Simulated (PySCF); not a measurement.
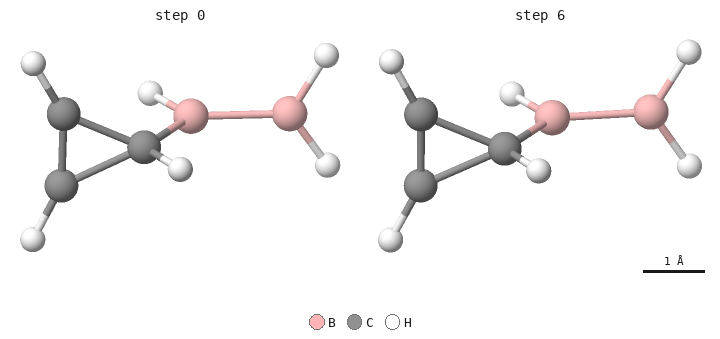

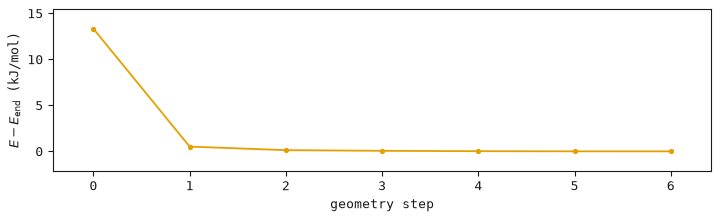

First and last geometry of a relaxation of C3H6B2, with the history of the run. A ball-and-stick model, seen from a free direction.

The start comes from GFN2-xTB. Its atoms were then displaced at random by about 0.01 Å.

All numbers below come from PBE0-D3(BJ)/def2-SVP geometry optimisation, gas phase in PySCF 2.14.0, density-fitted response routines. 

### Read the history and describe the run.

It converged. The atom that moves furthest after the best rigid fit is an H atom (0.084 Å). By element the largest moves are H 0.084 Å, B 0.067 Å, C 0.048 Å. Among the contacts that change: B–H 1.150 → 1.214 Å, C–C 1.486 → 1.537 Å, B–H 1.179 → 1.222 Å, C–H 1.059 → 1.086 Å. Bond angles that change, for instance: B–B–H 119.7° → 115.4°, B–B–C 125.5° → 128.7°, C–C–H 149.8° → 152.6°. After 6 geometry steps the energy has fallen by 13.3 kJ/mol.

| step | E − E(0), kJ/mol |
| --- | --- |
| 0 | 0.00 |
| 1 | -12.81 |
| 2 | -13.20 |
| 3 | -13.27 |
| 4 | -13.31 |
| 5 | -13.33 |
| 6 | -13.33 |

The PBE0-D3(BJ)/def2-SVP geometry optimisation behind this (11 atoms in its input) needed 21 s of wall time on one thread of Arm Neoverse V1, with a peak memory of 0.38 GiB. The host was shared with other jobs, which can slow a run.
